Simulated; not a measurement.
System: KI, space group P4/mmm (No. 123), 2 atoms in the cell, CsCl type, uniaxial (x) strain −5.4%.

```cif
data_structure
_symmetry_space_group_name_H-M 'P 1'
_symmetry_Int_Tables_number 1
_cell_length_a 4.0579
_cell_length_b 4.2909
_cell_length_c 4.2909
_cell_angle_alpha 90.000
_cell_angle_beta 90.000
_cell_angle_gamma 90.000
_cell_volume 74.72
loop_
_atom_site_label
_atom_site_type_symbol
_atom_site_fract_x
_atom_site_fract_y
_atom_site_fract_z
_atom_site_occupancy
K1 K 0.00000 0.00000 0.00000 1
I1 I 0.50000 0.50000 0.50000 1
```

DFT, PBE, plane waves, PAW, no spin polarisation, 6×6×6 k mesh.

What does the calculation give for the electronic structure?

There is a gap; over the k points computed it is 3.20 eV (indirect; the smallest direct gap is 3.53 eV). The upper group of valence states starts about 2.8 eV under the valence-band top, with a gap beneath it; it holds about 6 electrons a cell. Within the window shown, the tallest peak of the filled states lies 11.1 eV under the valence-band top, at about 4.9 states per eV and cell.

Spin-orbit coupling is left out, which matters for I.

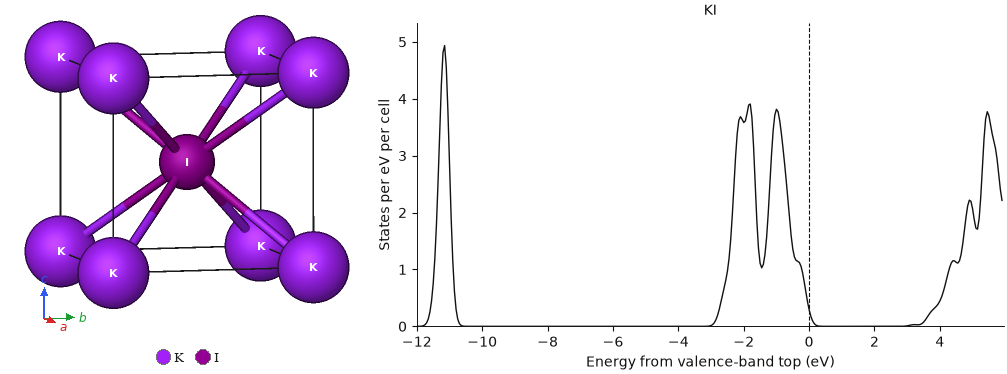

Density of states, beside the structure. Energies are counted from the top of the valence band. The curve is built from the levels of the k mesh with Gaussians 0.3 eV wide, which also blur the band edges.

The PBE single point behind this (2 atoms in its input) took 9.1 s (wall time) on 4 threads (processor not recorded). The command was `dft run input.yaml --threads 4 --pin off --max-ram 3686MiB --backend cpu --events-out ev --progress --plain --runs-dir out`. The program was a development build.
